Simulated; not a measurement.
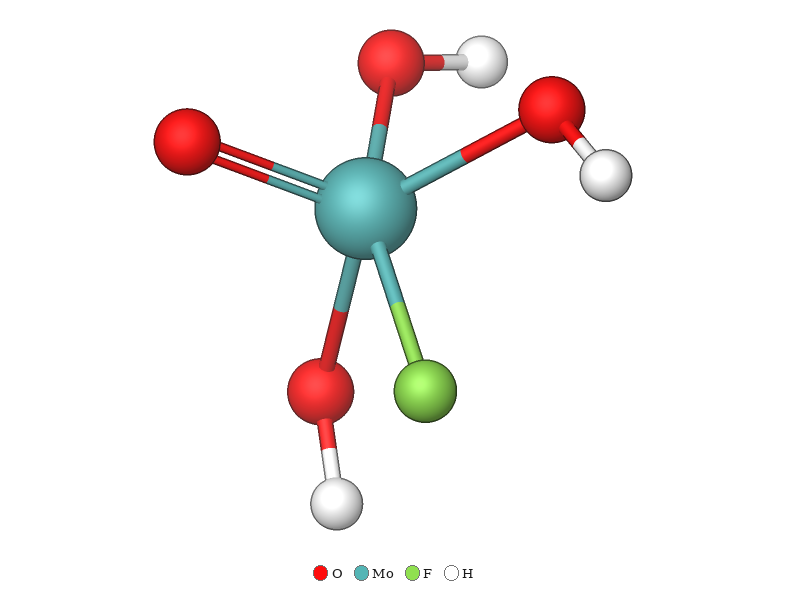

The species is neutral and a spin singlet. Computed geometry: PBE0-D4/def2-TZVP optimisation. No frequency run is at hand to confirm it as a minimum.

What does the picture show?

The molecule is FH3MoO4. SMILES: `[O]=[Mo]([OH])([OH])([OH])[F]`. The point group is Cs. Coordination, clear cases only: 3 O bent.

Time and hardware: the PBE0-D4/def2-TZVP relaxation behind this took 3.9 min of wall time on one NVIDIA H100 GPU, with 2 threads of AMD EPYC 7R13. Shared host and GPU; development build.
